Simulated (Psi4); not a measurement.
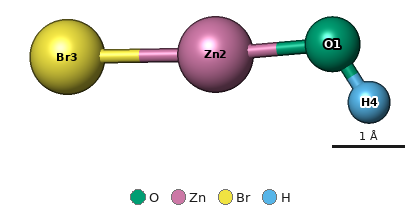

**Figure 1.** The structure (ball-and-stick view, seen at a tilt; atoms are numbered from 1 in the order of the input). Sticks mark near contacts. Bond lengths as drawn: Br–Zn 2.22 Å, H–O 0.96 Å and O–Zn 1.77 Å.

# Run report: ZnHBrO, single-point calculation

- system: ZnHBrO, SMILES [OH][Zn][Br]
- method: PBE/def2-TZVP, RKS (Psi4 1.11)

The geometry comes from this level: PBE0-D4/def2-TZVP.

## Input (job.inp)
```
memory 1.6 GB

molecule {
  0 1
  O     -0.886200     0.916800    -0.375300
  Zn     0.386000    -0.140400     0.252000
  Br     2.029000    -1.354300     1.122800
  H     -1.473300     0.517500    -1.019800
  units angstrom
  symmetry c1
}

set {
  basis def2-TZVP
  scf_type df
  soscf true
}

E, wfn = energy('pbe', return_wfn=True)
```

Hardware: 1 thread of Intel Xeon (Sapphire Rapids), 16 GiB of memory available, shared host.

Launched with:
```bash
psi4 -i job.inp -o job.out -n 1
```

## Output
```
Psi4 1.11 release

   => Loading Basis Set <=

    Name: DEF2-TZVP
    Role: ORBITAL
    Keyword: BASIS

         ---------------------------------------------------------
                                   SCF
                              RKS Reference
                        1 Threads,   1525 MiB Core
         ---------------------------------------------------------

  ==> Geometry <==

    Molecular point group: c1
    Full point group: C1

    Geometry (in Angstrom), charge = 0, multiplicity = 1:

       Center              X                  Y                   Z               Mass
    ------------   -----------------  -----------------  -----------------  -----------------
         O           -1.944330759104     1.546571228575    -0.986428231605    15.994914619570
         ZN          -0.672130759104     0.489371228575    -0.359128231605    63.929142010000
         BR           0.970869240896    -0.724528771425     0.511671768395    78.918337600000
         H           -2.531430759104     1.147271228575    -1.630928231605     1.007825032230

  Running in c1 symmetry.

  Rotational constants: A =     23.75389  B =      0.05387  C =      0.05374 [cm^-1]
  Rotational constants: A = 712123.71433  B =   1614.85002  C =   1611.19639 [MHz]
  Nuclear repulsion =  374.445156397024505

  Charge       = 0
  Multiplicity = 1
  Electrons    = 74
  Nalpha       = 37
  Nbeta        = 37

  ==> Algorithm <==

  SCF Algorithm Type is DF.
  DIIS enabled.
  MOM disabled.
  Fractional occupation disabled.
  Guess Type is SAD.
  Energy threshold   = 1.00e-06
  Density threshold  = 1.00e-06
  Integral threshold = 1.00e-12

  ==> Primary Basis <==

  Basis Set: DEF2-TZVP
    Blend: DEF2-TZVP
    Number of shells: 47
    Number of basis functions: 133
    Number of Cartesian functions: 152
    Spherical Harmonics?: true
    Max angular momentum: 3

  ==> DFT Potential <==

   => LibXC <=

    Version 7.1.2

   => Composite Functional: PBE <=

    PBE GGA Exchange-Correlation Functional

    Deriv               =              1
    GGA                 =           TRUE
    Meta                =          FALSE

    Exchange Hybrid     =          FALSE
    MP2 Hybrid          =          FALSE

   => Exchange Functionals <=

    1.0000     XC_GGA_X_PBE

   => Correlation Functionals <=

    1.0000     XC_GGA_C_PBE

   => LibXC Density Thresholds  <==

    XC_GGA_C_PBE:  1.00E-12
    XC_GGA_X_PBE:  1.00E-15

   => Molecular Quadrature <=

    Radial Scheme          =       TREUTLER
    Pruning Scheme         =           NONE
    Nuclear Scheme         =       TREUTLER

    Blocking Scheme        =         OCTREE
    BS radius alpha        =              1
    Pruning alpha          =              1
    Radial Points          =             75
    Spherical Points       =            302
    Total Points           =          86949
    Total Blocks           =            725
    Max Points             =            256
    Max Functions          =            126
    Weights Tolerance      =       1.00E-15

   => Loading Basis Set <=

    Name: (DEF2-TZVP AUX)
    Role: JKFIT
    Keyword: DF_BASIS_SCF

  ==> Integral Setup <==

  DFHelper Memory: AOs need 0.085 GiB; user supplied 0.903 GiB.
  SCF_SUBTYPE=INCORE selected. In-core MEM_DF algorithm will be used.
  Using in-core AOs.

  ==> MemDFJK: Density-Fitted J/K Matrices <==

    J tasked:                   Yes
    K tasked:                    No
    wK tasked:                   No
    Memory [MiB]:               924
    Algorithm:                 Core
    Schwarz Cutoff:           1E-12
    Mask sparsity (%):       6.7387
    Fitting Condition:        1E-10

   => Auxiliary Basis Set <=

  Basis Set: (DEF2-TZVP AUX)
    Blend: DEF2-UNIVERSAL-JKFIT
    Number of shells: 149
    Number of basis functions: 625
    Number of Cartesian functions: 861
    Spherical Harmonics?: true
    Max angular momentum: 6

  Cached 100.0% of DFT collocation blocks in 0.215 [GiB].

  Minimum eigenvalue in the overlap matrix is 4.5002983882E-03.
  Reciprocal condition number of the overlap matrix is 8.7150908203E-04.
    Using symmetric orthogonalization.

  ==> Pre-Iterations <==

  SCF Guess: Superposition of Atomic Densities via on-the-fly atomic UHF (no occupation information).

   -------------------------
    Irrep   Nso     Nmo
   -------------------------
     A        133     133
   -------------------------
    Total     133     133
   -------------------------

  ==> Iterations <==

                           Total Energy        Delta E     RMS |[F,P]|

   @DF-RKS iter SAD: -4424.69709512184272   -4.42470e+03   0.00000e+00
   @DF-RKS iter   1: -4425.41374178180922   -7.16647e-01   3.47066e-02 ADIIS/DIIS
   @DF-RKS iter   2: -4375.98600679848732    4.94277e+01   7.60368e-02 ADIIS/DIIS
   @DF-RKS iter   3: -4427.79589621917876   -5.18099e+01   1.70921e-02 ADIIS/DIIS
   @DF-RKS iter   4: -4428.08457562648437   -2.88679e-01   1.00858e-02 ADIIS/DIIS
   @DF-RKS iter   5: -4428.73839313557346   -6.53818e-01   1.59492e-03 ADIIS/DIIS
   @DF-RKS iter   6: -4428.74802676393847   -9.63363e-03   9.06698e-04 SOKS, nmicro=5
   @DF-RKS iter   7: -4428.75527035417690   -7.24359e-03   2.23121e-05 SOKS, nmicro=5
   @DF-RKS iter   8: -4428.75527828949453   -7.93532e-06   9.67186e-07 SOKS, nmicro=5
   @DF-RKS iter   9: -4428.75527829538078   -5.88625e-09   3.11816e-08 SOKS, nmicro=conv
  Energy and wave function converged.

  ==> Post-Iterations <==

   Electrons on quadrature grid:
      Ntotal   =   73.9999995889 ; deviation = -4.111e-07

    Orbital Energies [Eh]
    ---------------------

    Doubly Occupied:

       1A   -481.008438     2A   -345.747829     3A    -61.813459
       4A    -55.726640     5A    -55.724364     6A    -55.724316
       7A    -41.702726     8A    -36.770804     9A    -36.770221
      10A    -36.767847    11A    -18.747950    12A     -8.408511
      13A     -6.282779    14A     -6.275877    15A     -6.275737
      16A     -4.667838    17A     -3.102382    18A     -3.100999
      19A     -3.097674    20A     -2.485320    21A     -2.483415
      22A     -2.483314    23A     -2.478186    24A     -2.478148
      25A     -0.887744    26A     -0.702294    27A     -0.494574
      28A     -0.465838    29A     -0.463773    30A     -0.460058
      31A     -0.460054    32A     -0.397026    33A     -0.333940
      34A     -0.291529    35A     -0.274686    36A     -0.267298
      37A     -0.254290

    Virtual:

      38A     -0.085122    39A     -0.033251    40A     -0.025736
      41A      0.025435    42A      0.066928    43A      0.105195
      44A      0.136243    45A      0.143133    46A      0.179907
      47A      0.181761    48A      0.188367    49A      0.238935
      50A      0.246826    51A      0.260957    52A      0.261303
      53A      0.307207    54A      0.310919    55A      0.315329
      56A      0.374608    57A      0.446170    58A      0.464575
      59A      0.474812    60A      0.499995    61A      0.558027
      62A      0.587753    63A      0.632546    64A      0.693912
      65A      0.875439    66A      1.045344    67A      1.047797
      68A      1.100337    69A      1.102534    70A      1.140527
      71A      1.214289    72A      1.286361    73A      1.289407
      74A      1.337243    75A      1.385741    76A      1.387949
      77A      1.429454    78A      1.451885    79A      1.452846
      80A      1.454663    81A      1.454664    82A      1.471877
      83A      1.545950    84A      1.548599    85A      1.549259
      86A      1.582614    87A      1.651758    88A      1.713716
      89A      1.758493    90A      1.945292    91A      2.025901
      92A      2.117984    93A      2.189958    94A      2.204052
      95A      2.250049    96A      2.406852    97A      2.553243
      98A      2.562091    99A      2.719518   100A      3.102219
     101A      3.663653   102A      3.838972   103A      3.883968
     104A      3.885119   105A      3.971113   106A      3.976520
     107A      4.180199   108A      4.593871   109A      4.599304
     110A      4.682494   111A      4.717690   112A      5.006069
     113A      5.026097   114A      5.094363   115A      5.096237
     116A      5.267118   117A      5.281793   118A      5.325746
     119A      6.040560   120A      6.149333   121A      6.199897
     122A      6.209620   123A      6.241820   124A      6.323863
     125A      6.323891   126A      6.326489   127A      6.330456
     128A      6.398622   129A      6.407509   130A      6.768974
     131A      6.860081   132A      7.247410   133A     42.898512

    Final Occupation by Irrep:
              A
    DOCC [    37 ]
    NA   [    37 ]
    NB   [    37 ]

  @DF-RKS Final Energy: -4428.75527829538078

   => Energetics <=

    Nuclear Repulsion Energy =            374.4451563970245047
    One-Electron Energy =               -6915.2353722755688068
    Two-Electron Energy =                2282.7214095713807183
    DFT Exchange-Correlation Energy =    -170.6864719882169652
    Empirical Dispersion Energy =           0.0000000000000000
    VV10 Nonlocal Energy =                  0.0000000000000000
    Total Energy =                      -4428.7552782953807764

Computation Completed

Properties will be evaluated at   0.000000,   0.000000,   0.000000 [a0]

Properties computed using the SCF density matrix

 Multipole Moments:

 ------------------------------------------------------------------------------------
     Multipole            Electronic (a.u.)      Nuclear  (a.u.)        Total (a.u.)
 ------------------------------------------------------------------------------------

 L = 1.  Multiply by 2.5417464519 to convert [e a0] to [Debye]
 Dipole X            :          7.7024696           -8.0683296           -0.3658600
 Dipole Y            :         -5.6067735            5.3714915           -0.2352820
 Dipole Z            :          4.1158385           -4.5120785           -0.3962400
 Magnitude           :                                                    0.5884023

 ------------------------------------------------------------------------------------

	total time  =         13 seconds =       0.22 minutes

    Psi4 run time: 0:00:13.35
```

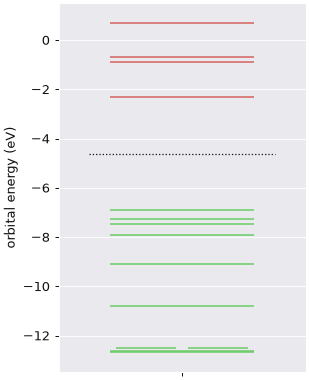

**Figure 2.** Orbital energies near the frontier; the dotted line parts filled from empty levels, and levels within 0.02 eV of each other stand side by side. Highest filled −6.92 eV, lowest empty −2.32 eV, 4.60 eV apart.

## Key numbers

- outcome: converged
- total energy: −4428.755278 hartree
- basis functions: 133
- HOMO: −6.92 eV
- LUMO: −2.32 eV
- dipole moment: 1.50 D
- wall time: 15 s
- peak memory: 0.55 GiB
